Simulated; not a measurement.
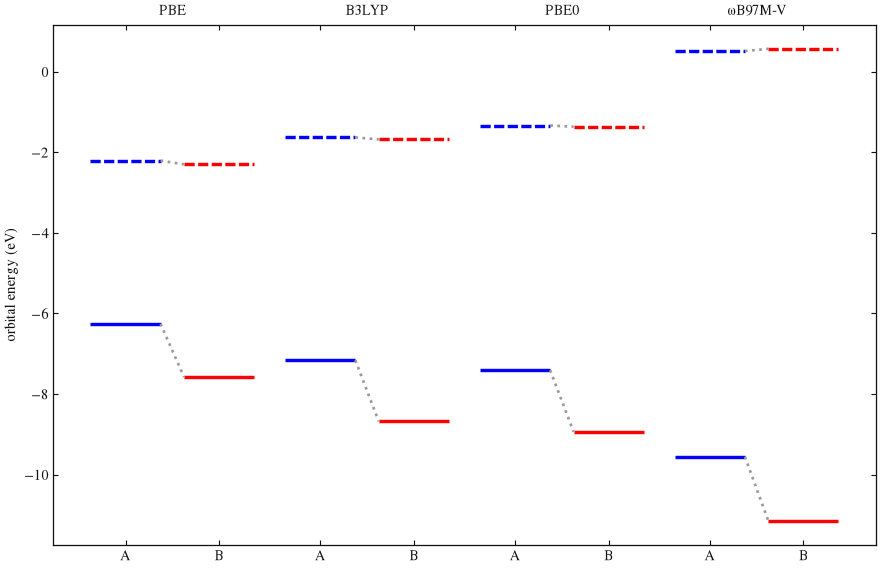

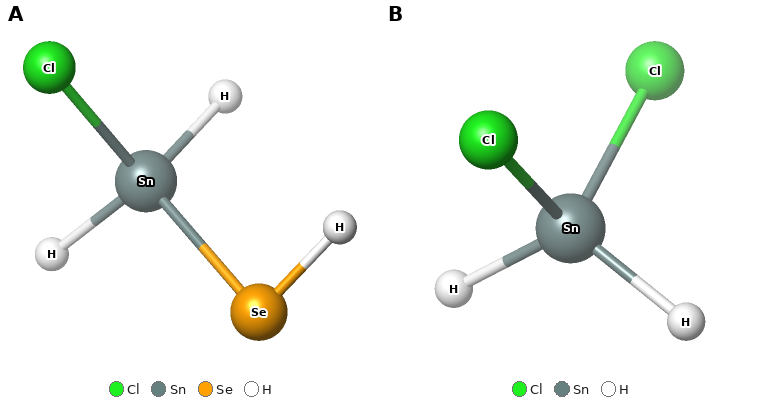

One change: A, SnH₃SeCl (SMILES [Cl][SnH2][SeH]), becomes B, SnH₂Cl₂ (SMILES [Cl][SnH2][Cl]). SeH on Sn is replaced by Cl. HOMO (solid) and LUMO (dashed) computed in def2-TZVPP at PBE0-D4/def2-TZVP geometries, both minima by their frequencies, gas phase. Empty levels above zero depend strongly on the basis.

What does the change do to HOMO and LUMO?

PBE: the HOMO falls by 1.32 eV, the LUMO falls by 0.09 eV, and the separation goes from 4.05 to 5.28 eV. B3LYP: the HOMO falls by 1.52 eV, the LUMO falls by 0.05 eV, and the separation goes from 5.53 to 7.00 eV. PBE0: the HOMO falls by 1.53 eV, the LUMO falls by 0.03 eV, and the separation goes from 6.07 to 7.57 eV. ωB97M-V: the HOMO falls by 1.59 eV, the LUMO rises by 0.06 eV, and the separation goes from 10.07 to 11.72 eV.

Do the functionals agree on the effect?

They agree on the larger shifts, and differ in sign only where the shift is under 0.1 eV; the HOMO shift lies between −1.59 and −1.32 eV and the LUMO shift between −0.09 and 0.06 eV, while the separations themselves differ by up to 6.4 eV between functionals.

Caveats: core potentials past krypton; spin-orbit coupling is left out, and with Sn it can shift these values.
